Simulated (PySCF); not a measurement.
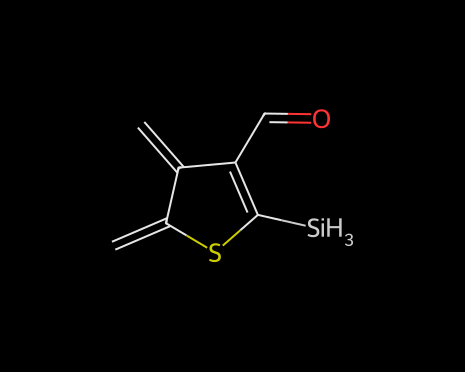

Computed geometry: GFN2-xTB optimisation. No frequency run is at hand to confirm it as a minimum. Method: PBE0/pcSseg-1, gas phase (PySCF 2.14.0).

Predict the main results.

The species is C7H8OSSi (`C=c1sc([SiH3])c(C=O)c1=C`).
- dipole moment: 3.44 D
- HOMO energy (Kohn–Sham orbital): −6.26 eV
- LUMO energy (Kohn–Sham orbital): −2.47 eV
- HOMO–LUMO gap: 3.79 eV

The geometry is semi-empirical. Around Si such bond lengths and angles can be off by a tenth of an ångström or more and by several degrees, and values that hang on the shape move with them.

Timing: the PBE0/pcSseg-1 NMR shielding run behind this (18 atoms in its input) took 42 s of wall time on one thread of Intel Xeon 6975P-C, with a peak memory of 1.1 GiB. The host was shared, so the time is rough.
